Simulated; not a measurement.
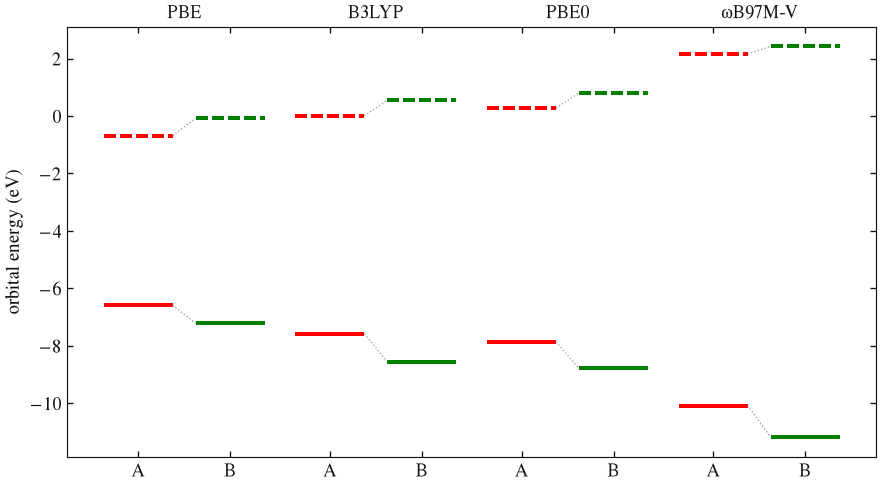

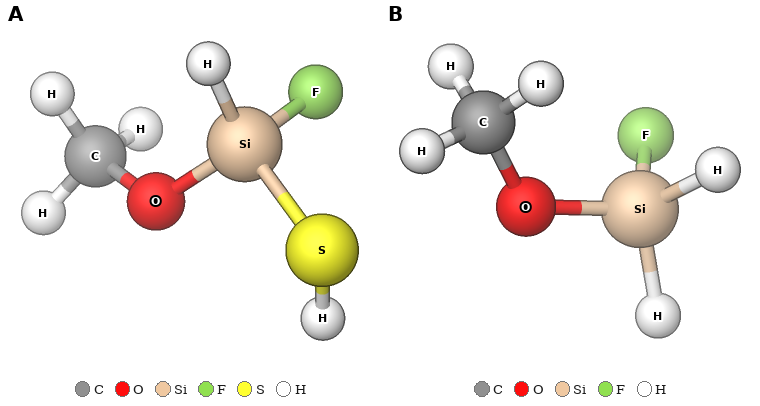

One change: A, CH₅FOSSi (SMILES CO[Si@H](F)S), becomes B, CH₅FOSi (SMILES CO[SiH2]F). SH on Si is replaced by H. HOMO (solid) and LUMO (dashed) computed in def2-TZVPP at PBE0-D4/def2-TZVP geometries, both minima by their frequencies, gas phase. Empty levels above zero depend strongly on the basis.

What does the change do to HOMO and LUMO?

PBE: the HOMO falls by 0.62 eV, the LUMO rises by 0.61 eV, and the separation goes from 5.90 to 7.14 eV. B3LYP: the HOMO falls by 0.97 eV, the LUMO rises by 0.54 eV, and the separation goes from 7.59 to 9.10 eV. PBE0: the HOMO falls by 0.92 eV, the LUMO rises by 0.53 eV, and the separation goes from 8.14 to 9.60 eV. ωB97M-V: the HOMO falls by 1.11 eV, the LUMO rises by 0.27 eV, and the separation goes from 12.24 to 13.61 eV.

Do the functionals agree on the effect?

They agree on the direction for both levels; the HOMO shift lies between −1.11 and −0.62 eV and the LUMO shift between 0.27 and 0.61 eV, while the separations themselves differ by up to 6.5 eV between functionals.

Note: one conformer of each flexible molecule.
